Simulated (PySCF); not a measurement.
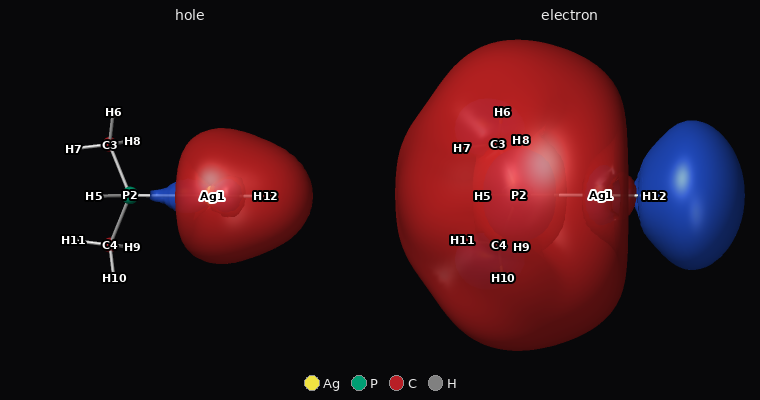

Figure 1: Ag(PMe2H)H (C$_{2}$H$_{8}$AgP). Leading natural transition orbital pair of S₃ (TDA singlet states); the surfaces enclose about 85 % of each orbital's density.

PySCF calculation, CAM-B3LYP/def2-SVPD, gas phase; geometry: GFN2-xTB. Core potentials replace the inner electrons of Ag; spin–orbit coupling isn't included. No frequency check shows the geometry to be a minimum. GFN2-xTB bond lengths at metals and heavier atoms can be off by up to 0.1 Å and shapes distorted, which carries into these values.

Input script:

```python
import numpy as np
from pyscf import gto, scf, dft, tdscf
from pyscf.scf import atom_ks, atom_hf
from scipy.linalg import block_diag

def solve(mol, dm0=None, hcore=None):
    mf = (dft.UKS if mol.spin else dft.RKS)(mol, xc='camb3lyp')
    mf.grids.level = 3
    mf = mf.density_fit(auxbasis='def2-universal-jkfit')
    mf.conv_tol, mf.max_cycle = 1e-8, 80
    if hcore is not None:
        mf.get_hcore = lambda *args: hcore
    mf.kernel(dm0)
    if not mf.converged:
        mf = mf.newton().run(mf.mo_coeff, mf.mo_occ, max_cycle=30)
    assert mf.converged, 'SCF not converged'
    return mf

mol = gto.M(atom='''
Ag    -1.20801    -0.00024    -0.02793
P      1.19069    -0.00399     0.37180
C      2.16119    -1.41539    -0.26838
C      2.15575     1.42297    -0.26457
H      1.69271    -0.00534     1.67084
H      1.80661    -2.33489     0.19603
H      3.22372    -1.28770    -0.06139
H      2.00813    -1.49417    -1.34542
H      2.00239     1.50405    -1.34140
H      1.79765     2.33986     0.20230
H      3.21877     1.29880    -0.05792
H     -2.73566     0.00494    -0.32973
''', basis='def2-svpd', ecp={'Ag': 'def2-svpd'}, charge=0, spin=0, verbose=4)
mf = solve(mol)
td = mf.TDA()
td.nstates, td.singlet, td.conv_tol = 5, True, 1e-5
td.kernel()
td.analyze()
x, y = np.array([p[0] for p in td.xy]), np.array([p[1] + 0 * p[0] for p in td.xy])
f, mu = td.oscillator_strength(), td.transition_dipole()
nto = [td.get_nto(state=i + 1, verbose=4) for i in range(len(td.e))]
# spherically averaged free atoms, for the promolecule
atom_ks.AtomSphAverageRKS.init_guess_by_vsap = lambda self, mol=None: self.init_guess_by_minao(mol)  # core potentials
atm = atom_ks.get_atm_nrks(mol, xc='camb3lyp')
pro = block_diag(*[(atm[a[0]][2] * atm[a[0]][3]) @ atm[a[0]][2].T for a in mol._atom])
np.savez('result.npz', e=td.e, f=f, ok=td.converged, w=[n[0] for n in nto], nto=[n[1] for n in nto], x=x, y=y, c=mf.mo_coeff, occ=mf.mo_occ, eps=mf.mo_energy, pro=pro, mu=mu)
```

Run with:

```sh
OMP_NUM_THREADS=1 python input.py
```

The run took 10 min on 1 thread of Intel(R) Xeon(R) Processor @ 2.70GHz (shared host), peak memory 0.91 GiB.

Where does the state lie, and where do hole and electron sit?

5.88 eV (211 nm), f = 0.104 (bright), partly diffuse acceptor orbital; the leading pair carries 94 %; hole on Ag1 (68 %) and H12 (29 %), electron on Ag1 (40 %), P2 (15 %) and H5 (11 %) (atom shares of so diffuse an orbital are rough); their centroids lie 2.1 Å apart. In canonical orbitals it is mainly HOMO → LUMO+2 (77 %). The HOMO–LUMO gap is 7.50 eV.
